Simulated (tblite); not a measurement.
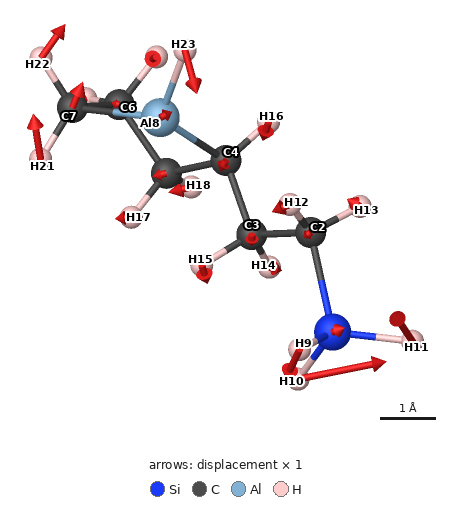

A relaxation of C6H15AlSi. The starting structure is drawn; red arrows show the displacements, at their true length. The two geometries are superimposed by the best rigid fit.

Style: ball-and-stick. Shown from a free direction.

Computed with GFN2-xTB geometry optimisation, gas phase (tblite 0.8.0). 

Question: Which element moves most?

Answer: Hydrogen: up to 1.65 Å, against 0.52 Å for carbon.

Question: Describe the change and its energy.

Answer: The energy falls by 23.7 kcal/mol in 201 geometry steps. The atom that moves furthest after the best rigid fit is an H atom (1.65 Å). By element the largest moves are H 1.65 Å, C 0.52 Å, Si 0.29 Å, Al 0.25 Å. Among the contacts that change: C–H 1.143 → 1.094 Å, Al–H 1.591 → 1.543 Å, C–C 1.494 → 1.532 Å, H–Si 1.496 → 1.466 Å. Bond angles that change, for instance: C–Al–H 120.1° → 131.4°, H–C–H 115.5° → 105.4°, C–Al–H 122.4° → 131.8°. Among other motions, torsion angles change about C–Si by about 45°, C–C by about 20°.

Run time: the GFN2-xTB geometry optimisation behind this (23 atoms in its input) needed 3.5 s (wall time) on one thread of Arm Neoverse N1, with a peak memory of 0.18 GiB. The host was shared with other jobs, which can slow a run.
